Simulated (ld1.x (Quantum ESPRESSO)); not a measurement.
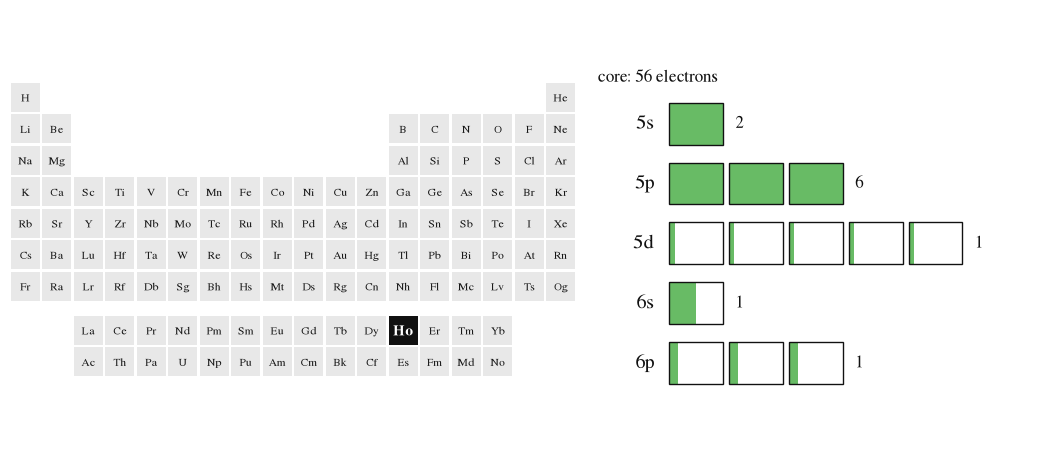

Left, the place of holmium in the periodic table; right, the valence shells of the reference configuration: a box for each of the 2l + 1 orbitals, shaded by the share of the shell that is filled, with the electron count at the right. The shells are those of the unaltered input.

Pseudopotential generation, with input and output: Ho

- system: holmium (Ho, Z = 67), core [Kr] 4d10 4f10, reference valence 5s2 5p6 5d1 6s1 6p1, valence charge 11. (This line and the method describe the unaltered input from which the odd one was made.)
- method: PAW potential, LDA (PZ), scalar-relativistic, made with ld1.x (Quantum ESPRESSO) 7.5

The input:
```
 &input
   title='Ho', zed=67., rel=1, dft='PZ', iswitch=3,
   config='[Xe] 4f10 5d1 6s1 6p1',
   nld=3, rlderiv=3.00, eminld=-6.0, emaxld=5.0, deld=0.02
 /
 &inputp
   pseudotype=3, lpaw=.true., tm=.true., lloc=-1, rcloc=2.00,
   nlcc=.true., new_core_ps=.true.,
   which_augfun='BESSEL', rmatch_augfun=1.25,
   file_pseudopw='Ho.UPF', file_wfcaegen='ae.wfc', file_wfcncgen='nc.wfc', file_beta='beta', file_chi='chi', file_wfcusgen='us.wfc'
 /
6
7S  1  0   2.00   0.00  1.70  1.85  0.0
6S  2  0   1.00   0.00  1.70  1.85  0.0
5P  2  1   6.00   0.00  2.00  2.45  0.0
6P  3  1   1.00   0.00  2.00  2.45  0.0
5D  3  2   1.00   0.00  2.35  2.75  0.0
5D  3  2   0.00   0.10  2.35  2.75  0.0
 &test
   configts(1)='5s2 5p6 5d1 6s1 6p1'
 /
```

Hardware: 1 CPU thread, shared host.

Run as:
```bash
ld1.x < Ho.in > Ho.out
```

Output:
```
     Program LD1 v.7.5

 %%%%%%%%%%%%%%%%%%%%%%%%%%%%%%%%%%%%%%%%%%%%%%%%%%%%%%%%%%%%%%%%%%%%%%%%%%%%%%
     Error in routine ld1_setup (1):
     no all electron for this ps
 %%%%%%%%%%%%%%%%%%%%%%%%%%%%%%%%%%%%%%%%%%%%%%%%%%%%%%%%%%%%%%%%%%%%%%%%%%%%%%

     stopping ...
```

Outcome:

| quantity | value |
| --- | --- |
| outcome | refused by the program |

Diagnosis:

One thing in this input was made wrong on purpose: label 5S replaced by a shell that config does not hold. The generator stopped with the message “ld1_setup: no all electron for this ps”. The open f shell is frozen into the core, so the potential fits one valence alone and carries no f magnetism.

Cost: the calculation behind this lasted 0.01 s of wall time on one thread (processor not recorded).
